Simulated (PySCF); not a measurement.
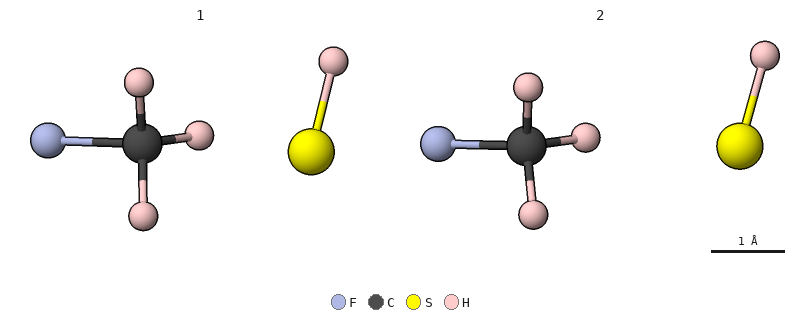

Two geometries of CH$_{4}$FS (charge −1) (started from a transition state, displaced along its imaginary mode), drawn at one scale. One is the start of a relaxation, the other its converged end. Style: ball-and-stick. Shown at a tilt.

Computed with RKS PBE0-D4/def2-TZVPD, density fitting (PySCF 2.14.0). 

Question: Which geometry has the lower energy?

Answer: Structure 2 is the relaxed one. The energy falls by 8.67 kcal/mol in 11 geometry steps. The largest move after the best rigid fit is that of an H atom, 0.49 Å. Largest moves by element: H 0.49 Å, S 0.44 Å, C 0.25 Å, F 0.16 Å. Some distances before and after: C–S 2.703 → 3.378 Å, C–F 1.503 → 1.408 Å, C–H 1.122 → 1.089 Å, H–S 1.341 → 1.346 Å. Bond angles that change, for instance: H–C–H 114.4° → 109.8°, F–C–H 105.3° → 109.4°, H–C–H 113.1° → 109.6°.

Limits of the set-up: the start holds two separate molecules, 2.6 Å apart at their closest, whose relative position is a soft coordinate.

The PBE0-D4/def2-TZVPD run behind this (7 atoms in its input) took 65 s of wall time on 4 threads of virtual AMD Turin. The host was shared, so the time is rough.
